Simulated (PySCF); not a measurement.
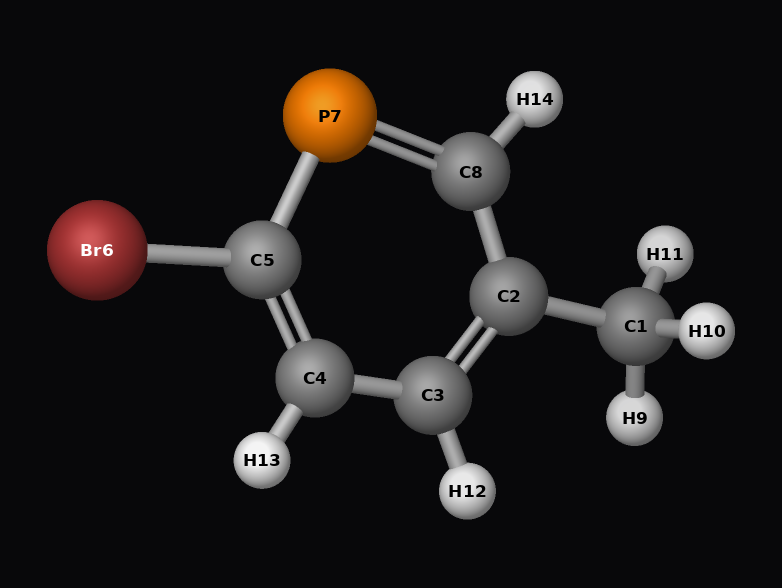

The atoms are numbered. Computed geometry: GFN2-xTB optimisation. No frequency run is at hand to confirm it as a minimum.

Question: Describe the coordination of atom 7.

Answer: P7 has 2 neighbours (C5 at 1.74, C8 at 1.73 Å); the arrangement is bent.

Question: What is the geometry at C8?

Answer: C8 has 3 neighbours (C2 at 1.38, P7 at 1.73, H14 at 1.08 Å); the arrangement is trigonal planar.

Question: Describe the coordination of atom 3.

Answer: C3 has 3 neighbours (C2 at 1.39, C4 at 1.38, H12 at 1.08 Å); the arrangement is trigonal planar.

Question: How are the neighbours of atom 1 arranged?

Answer: C1 has 4 neighbours (C2 at 1.50, H9 at 1.09, H10 at 1.09, H11 at 1.09 Å); the arrangement is tetrahedral.

Question: Which bond is the longest?

Answer: C5–Br6, 1.920 Å.

Question: What is the dihedral angle C1–C2–C3–C4?

Answer: 179° in size, that is anti.

The TDDFT PBE0/def2-SVPD run behind this (14 atoms in its input) took 48 s of wall time on one thread of AMD EPYC 7R43, with a peak memory of 0.9 GiB. The host was shared with other jobs, which can slow a run.
